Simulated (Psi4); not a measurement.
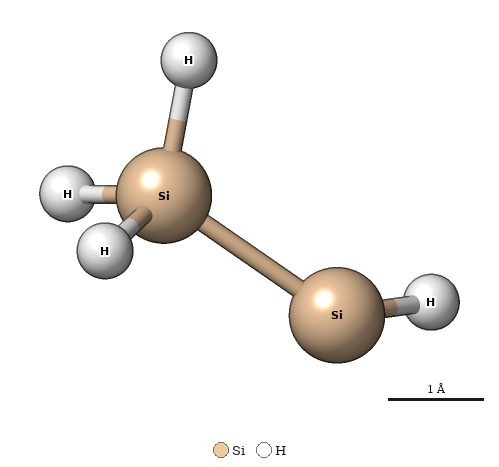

*The structure as given in the input (ball-and-stick view, seen at a tilt).*

Bond lengths as drawn: H–Si 1.47 Å and Si–Si 2.25 Å.

**Run report: Si$_{2}$H$_{4}$, property calculation**

- system: Si$_{2}$H$_{4}$, multiplicity 3
- method: revSCAN/cc-pwCVDZ, UKS (Psi4 1.11)

The geometry comes from this level: GFN2-xTB.

The input (job.py)
```python
import psi4

psi4.set_memory('1600 MB')
psi4.set_num_threads(1)
psi4.set_output_file('psi4.out', False)

geom = psi4.geometry("""
0 3
Si     0.60985241    -2.97798161     0.54301280
Si    -0.56716350     0.98883699    -0.46423012
H      2.69839663    -3.81312717     2.18406987
H     -2.75244279     0.71066930    -2.14674777
H      1.35100300     2.50451072    -1.79729962
H     -1.33966464     2.58707286     1.68121374
units bohr
symmetry c1
no_reorient
no_com
""")

psi4.set_options(dict(reference='uks', guess='gwh', maxiter=50))

E, wfn = psi4.energy("revscan/cc-pwCVDZ", return_wfn=True)
psi4.oeprop(wfn, "ESP_AT_NUCLEI", "DIPOLE", "WIBERG_LOWDIN_INDICES")
print(f'total energy {E:.8f} hartree = {E * 27.211386:.5f} eV')
```

Machine: 1 thread of Intel Xeon @ 2.50GHz (Skylake/Cascade Lake), 64 GiB of memory available, shared host.

Command:
```bash
python job.py
```

Output
```
Psi4 1.11 release

   => Loading Basis Set <=

    Name: CC-PWCVDZ
    Role: ORBITAL
    Keyword: BASIS

         ---------------------------------------------------------
                                   SCF
                              UKS Reference
                        1 Threads,   1525 MiB Core
         ---------------------------------------------------------

  ==> Geometry <==

    Molecular point group: c1
    Full point group: C1

    Geometry (in Bohr), charge = 0, multiplicity = 3:

       Center              X                  Y                   Z               Mass
    ------------   -----------------  -----------------  -----------------  -----------------
         SI           0.609852410000    -2.977981610000     0.543012800000    27.976926534650
         SI          -0.567163500000     0.988836990000    -0.464230120000    27.976926534650
         H            2.698396630000    -3.813127170000     2.184069870000     1.007825032230
         H           -2.752442790000     0.710669300000    -2.146747770000     1.007825032230
         H            1.351003000000     2.504510720000    -1.797299620000     1.007825032230
         H           -1.339664640000     2.587072860000     1.681213740000     1.007825032230

  Running in c1 symmetry.

  Rotational constants: A =      2.03686  B =      0.17114  C =      0.16639 [cm^-1]
  Rotational constants: A =  61063.67602  B =   5130.74115  C =   4988.12310 [MHz]
  Nuclear repulsion =   76.540044277768700

  Charge       = 0
  Multiplicity = 3
  Electrons    = 32
  Nalpha       = 17
  Nbeta        = 15

  ==> Algorithm <==

  SCF Algorithm Type is DF.
  DIIS enabled.
  MOM disabled.
  Fractional occupation disabled.
  Guess Type is GWH.
  Energy threshold   = 1.00e-06
  Density threshold  = 1.00e-06
  Integral threshold = 1.00e-12

  ==> Primary Basis <==

  Basis Set: CC-PWCVDZ
    Blend: CC-PWCVDZ
    Number of shells: 34
    Number of basis functions: 74
    Number of Cartesian functions: 78
    Spherical Harmonics?: true
    Max angular momentum: 2

  ==> DFT Potential <==

   => LibXC <=

    Version 7.1.2

   => Composite Functional: REVSCAN <=

    Deriv               =              1
    GGA                 =           TRUE
    Meta                =           TRUE

    Exchange Hybrid     =          FALSE
    MP2 Hybrid          =          FALSE

   => Exchange Functionals <=

    1.0000   XC_MGGA_X_REVSCAN

   => Correlation Functionals <=

    1.0000   XC_MGGA_C_REVSCAN

   => LibXC Density Thresholds  <==

    XC_MGGA_C_REVSCAN:  1.00E-15
    XC_MGGA_X_REVSCAN:  1.00E-15

   => Molecular Quadrature <=

    Radial Scheme          =       TREUTLER
    Pruning Scheme         =           NONE
    Nuclear Scheme         =       TREUTLER

    Blocking Scheme        =         OCTREE
    BS radius alpha        =              1
    Pruning alpha          =              1
    Radial Points          =             75
    Spherical Points       =            302
    Total Points           =         129635
    Total Blocks           =           1041
    Max Points             =            256
    Max Functions          =             74
    Weights Tolerance      =       1.00E-15

   => Loading Basis Set <=

    Name: (CC-PWCVDZ AUX)
    Role: JKFIT
    Keyword: DF_BASIS_SCF

  ==> Integral Setup <==

  DFHelper Memory: AOs need 0.015 GiB; user supplied 0.544 GiB.
  SCF_SUBTYPE=INCORE selected. In-core MEM_DF algorithm will be used.
  Using in-core AOs.

  ==> MemDFJK: Density-Fitted J/K Matrices <==

    J tasked:                   Yes
    K tasked:                    No
    wK tasked:                   No
    Memory [MiB]:               556
    Algorithm:                 Core
    Schwarz Cutoff:           1E-12
    Mask sparsity (%):       0.0365
    Fitting Condition:        1E-10

   => Auxiliary Basis Set <=

  Basis Set: (CC-PWCVDZ AUX)
    Blend: CC-PVDZ-JKFIT
    Number of shells: 108
    Number of basis functions: 316
    Number of Cartesian functions: 360
    Spherical Harmonics?: true
    Max angular momentum: 3

  Cached 100.0% of DFT collocation blocks in 0.574 [GiB].

  Minimum eigenvalue in the overlap matrix is 7.9972769726E-03.
  Reciprocal condition number of the overlap matrix is 1.9563697688E-03.
    Using symmetric orthogonalization.

  ==> Pre-Iterations <==

  SCF Guess: Generalized Wolfsberg-Helmholtz applied to core Hamiltonian.

   -------------------------------------------------------
    Irrep   Nso     Nmo     Nalpha   Nbeta   Ndocc  Nsocc
   -------------------------------------------------------
     A         74      74      17      15      15       2
   -------------------------------------------------------
    Total      74      74      17      15      15       2
   -------------------------------------------------------

  ==> Iterations <==

                           Total Energy        Delta E     RMS |[F,P]|

   @DF-UKS iter   1:  -561.44647552033473   -5.61446e+02   1.70699e-01 ADIIS
   @DF-UKS iter   2:  -576.95279152126363   -1.55063e+01   3.19228e-02 DIIS/ADIIS
   @DF-UKS iter   3:  -574.80592224568738    2.14687e+00   3.23035e-02 DIIS/ADIIS
   @DF-UKS iter   4:  -580.63398724877266   -5.82807e+00   1.12966e-02 DIIS/ADIIS
   @DF-UKS iter   5:  -581.07304801517057   -4.39061e-01   6.64185e-03 DIIS/ADIIS
   @DF-UKS iter   6:  -581.28547632096661   -2.12428e-01   1.37632e-03 DIIS/ADIIS
   @DF-UKS iter   7:  -581.29184097039285   -6.36465e-03   6.31425e-04 DIIS/ADIIS
   @DF-UKS iter   8:  -581.29347250620469   -1.63154e-03   1.34415e-04 DIIS/ADIIS
   @DF-UKS iter   9:  -581.29355675181318   -8.42456e-05   8.42569e-05 DIIS
   @DF-UKS iter  10:  -581.29359007156563   -3.33198e-05   1.68703e-05 DIIS
   @DF-UKS iter  11:  -581.29359189547210   -1.82391e-06   5.61518e-06 DIIS
   @DF-UKS iter  12:  -581.29359209504719   -1.99575e-07   1.24713e-06 DIIS
   @DF-UKS iter  13:  -581.29359210480709   -9.75990e-09   2.86813e-07 DIIS
  Energy and wave function converged.

  ==> Post-Iterations <==

   Electrons on quadrature grid:
      Nalpha   =   16.9999989613 ; deviation = -1.039e-06
      Nbeta    =   14.9999987002 ; deviation = -1.300e-06
      Ntotal   =   31.9999976615 ; deviation = -2.338e-06

   @Spin Contamination Metric:   8.721221509E-03
   @S^2 Expected:                2.000000000E+00
   @S^2 Observed:                2.008721222E+00
   @S   Expected:                1.000000000E+00
   @S   Observed:                1.000000000E+00

    Orbital Energies [Eh]
    ---------------------

    Alpha Occupied:

       1A    -65.847899     2A    -65.832021     3A     -5.238271
       4A     -5.223562     5A     -3.575406     6A     -3.574399
       7A     -3.572718     8A     -3.558822     9A     -3.557721
      10A     -3.557485    11A     -0.547499    12A     -0.467803
      13A     -0.342591    14A     -0.332638    15A     -0.316908
      16A     -0.228988    17A     -0.195026

    Alpha Virtual:

      18A     -0.021894    19A      0.008925    20A      0.024546
      21A      0.054691    22A      0.074500    23A      0.188753
      24A      0.213119    25A      0.223030    26A      0.255527
      27A      0.271338    28A      0.275087    29A      0.277281
      30A      0.297909    31A      0.317552    32A      0.325257
      33A      0.410758    34A      0.449196    35A      0.452409
      36A      0.469169    37A      0.487432    38A      0.488564
      39A      0.554029    40A      0.621655    41A      0.780517
      42A      0.852394    43A      0.862118    44A      0.876113
      45A      1.205395    46A      1.329501    47A      1.339628
      48A      1.423386    49A      1.460829    50A      1.540450
      51A      1.616290    52A      1.636810    53A      1.890115
      54A      1.937751    55A      1.985343    56A      2.027192
      57A      3.563875    58A      3.576992    59A      3.588909
      60A      3.609594    61A      3.668775    62A      3.677944
      63A      3.687901    64A      3.696994    65A      3.705721
      66A      3.741656    67A      3.791835    68A      3.815784
      69A      3.885989    70A      4.031414    71A      4.058787
      72A      4.412536    73A      9.696312    74A      9.961351

    Beta Occupied:

       1A    -65.845980     2A    -65.832008     3A     -5.230665
       4A     -5.222933     5A     -3.566405     6A     -3.564466
       7A     -3.563257     8A     -3.558022     9A     -3.557398
      10A     -3.557300    11A     -0.528883    12A     -0.429921
      13A     -0.336016    14A     -0.324067    15A     -0.302905

    Beta Virtual:

      16A     -0.127667    17A     -0.096207    18A      0.004017
      19A      0.037325    20A      0.049557    21A      0.067040
      22A      0.100695    23A      0.214776    24A      0.243884
      25A      0.244726    26A      0.267776    27A      0.281379
      28A      0.330470    29A      0.347086    30A      0.365537
      31A      0.367526    32A      0.378635    33A      0.452137
      34A      0.462417    35A      0.468204    36A      0.494821
      37A      0.516090    38A      0.535770    39A      0.571123
      40A      0.648034    41A      0.798052    42A      0.867460
      43A      0.872044    44A      0.880571    45A      1.212548
      46A      1.336268    47A      1.348526    48A      1.419213
      49A      1.455356    50A      1.548604    51A      1.623592
      52A      1.644354    53A      1.892172    54A      1.933060
      55A      1.995908    56A      2.030213    57A      3.569799
      58A      3.582172    59A      3.596429    60A      3.610096
      61A      3.672105    62A      3.679263    63A      3.689161
      64A      3.697075    65A      3.709380    66A      3.745765
      67A      3.794542    68A      3.817995    69A      3.893619
      70A      4.032650    71A      4.060248    72A      4.415387
      73A      9.705173    74A      9.963782

    Final Occupation by Irrep:
              A
    DOCC [    15 ]
    SOCC [     2 ]
    NA   [    17 ]
    NB   [    15 ]

  @DF-UKS Final Energy:  -581.29359210480709

   => Energetics <=

    Nuclear Repulsion Energy =             76.5400442777687005
    One-Electron Energy =                -956.9566529914334296
    Two-Electron Energy =                 342.4349942833445084
    DFT Exchange-Correlation Energy =     -43.3119776744869398
    Empirical Dispersion Energy =           0.0000000000000000
    VV10 Nonlocal Energy =                  0.0000000000000000
    Total Energy =                       -581.2935921048070895

  UHF NO Occupations:
  HONO-2 :   15  A 1.9963168
  HONO-1 :   16  A 1.0000000
  HONO-0 :   17  A 1.0000000
  LUNO+0 :   18  A 0.0036832
  LUNO+1 :   19  A 0.0003736
  LUNO+2 :   20  A 0.0001785
  LUNO+3 :   21  A 0.0001160

Computation Completed

Properties will be evaluated at   0.000000,   0.000000,   0.000000 [a0]

Properties computed using the SCF density matrix

 Multipole Moments:

 ------------------------------------------------------------------------------------
     Multipole            Electronic (a.u.)      Nuclear  (a.u.)        Total (a.u.)
 ------------------------------------------------------------------------------------

 L = 1.  Multiply by 2.5417464519 to convert [e a0] to [Debye]
 Dipole X            :         -0.5124636            0.5549369            0.0424733
 Dipole Y            :         25.8460030          -25.8588990           -0.0128960
 Dipole Z            :         -0.9914171            1.0241937            0.0327766
 Magnitude           :                                                    0.0551779

 ------------------------------------------------------------------------------------

	total time  =         15 seconds =       0.25 minutes

Properties will be evaluated at   0.000000,   0.000000,   0.000000 [a0]
OEProp: No title given, name of density matrix used for the following properties is 'SCF alpha density'

 Electrostatic potentials at the nuclear coordinates:
 ---------------------------------------------
   Center     Electrostatic Potential (a.u.)
 ---------------------------------------------
    1 SI           -49.250393965497
    2 SI           -49.262700727162
    3  H            -1.067665504627
    4  H            -1.097755690205
    5  H            -1.099434525717
    6  H            -1.099477765359
 ---------------------------------------------

 Multipole Moments:

 ------------------------------------------------------------------------------------
     Multipole            Electronic (a.u.)      Nuclear  (a.u.)        Total (a.u.)
 ------------------------------------------------------------------------------------

 L = 1.  Multiply by 2.5417464519 to convert [e a0] to [Debye]
 Dipole X            :         -0.5124636            0.5549369            0.0424733
 Dipole Y            :         25.8460030          -25.8588990           -0.0128960
 Dipole Z            :         -0.9914171            1.0241937            0.0327766
 Magnitude           :                                                    0.0551779

 ------------------------------------------------------------------------------------

  Wiberg Bond Indices using Orthogonal Lowdin Orbitals:

  Total Bond Index:
  Irrep: 1 Size: 6 x 6

                 1                   2                   3                   4                   5

    1     0.00000000000000     1.30998623600083     1.02794891438736     0.04044780661543     0.04800662820763
    2     1.30998623600083     0.00000000000000     0.03535409350976     0.97899911645878     0.97534870412939
    3     1.02794891438736     0.03535409350976     0.00000000000000     0.00838410976151     0.00133014288815
    4     0.04044780661543     0.97899911645878     0.00838410976151     0.00000000000000     0.01370329692022
    5     0.04800662820763     0.97534870412939     0.00133014288815     0.01370329692022     0.00000000000000
    6     0.04804952996991     0.97530688376065     0.00132536273170     0.01370616464806     0.01544145921309

                 6

    1     0.04804952996991
    2     0.97530688376065
    3     0.00132536273170
    4     0.01370616464806
    5     0.01544145921309
    6     0.00000000000000

  Alpha Contribution:
  Irrep: 1 Size: 6 x 6

                 1                   2                   3                   4                   5

    1     0.00000000000000     0.75277134910754     0.53210298330199     0.02069809469980     0.02367689940214
    2     0.75277134910754     0.00000000000000     0.01698020572681     0.48702873044469     0.48883296474585
    3     0.53210298330199     0.01698020572681     0.00000000000000     0.00546087086442     0.00043044819035
    4     0.02069809469980     0.48702873044469     0.00546087086442     0.00000000000000     0.00700642564463
    5     0.02367689940214     0.48883296474585     0.00043044819035     0.00700642564463     0.00000000000000
    6     0.02367121545577     0.48883812501846     0.00043004794421     0.00700636993212     0.00810549845613

                 6

    1     0.02367121545577
    2     0.48883812501846
    3     0.00043004794421
    4     0.00700636993212
    5     0.00810549845613
    6     0.00000000000000

  Beta Contribution:
  Irrep: 1 Size: 6 x 6

                 1                   2                   3                   4                   5

    1     0.00000000000000     0.55721488689328     0.49584593108537     0.01974971191563     0.02432972880549
    2     0.55721488689328     0.00000000000000     0.01837388778295     0.49197038601409     0.48651573938354
    3     0.49584593108537     0.01837388778295     0.00000000000000     0.00292323889709     0.00089969469781
    4     0.01974971191563     0.49197038601409     0.00292323889709     0.00000000000000     0.00669687127560
    5     0.02432972880549     0.48651573938354     0.00089969469781     0.00669687127560     0.00000000000000
    6     0.02437831451414     0.48646875874219     0.00089531478749     0.00669979471594     0.00733596075696

                 6

    1     0.02437831451414
    2     0.48646875874219
    3     0.00089531478749
    4     0.00669979471594
    5     0.00733596075696
    6     0.00000000000000

  Atomic Valences:

 #  #
 Irrep: 1
      1:    2.474439115181161
      2:    4.274995033859411
      3:    1.074342623278478
      4:    1.055240494404011
      5:    1.053830231358496
      6:    1.053829400323412
```

Standard output
```
total energy -581.29359210 hartree = -15817.80431 eV
```

Results in brief

```tsv
quantity	value
outcome	converged
total energy	−581.293592 hartree
basis functions	74
⟨S²⟩	2.009
dipole moment	0.14 D
wall time	17 s
peak memory	0.81 GiB
```

Settings chosen away from the usual ones: guess set to gwh.
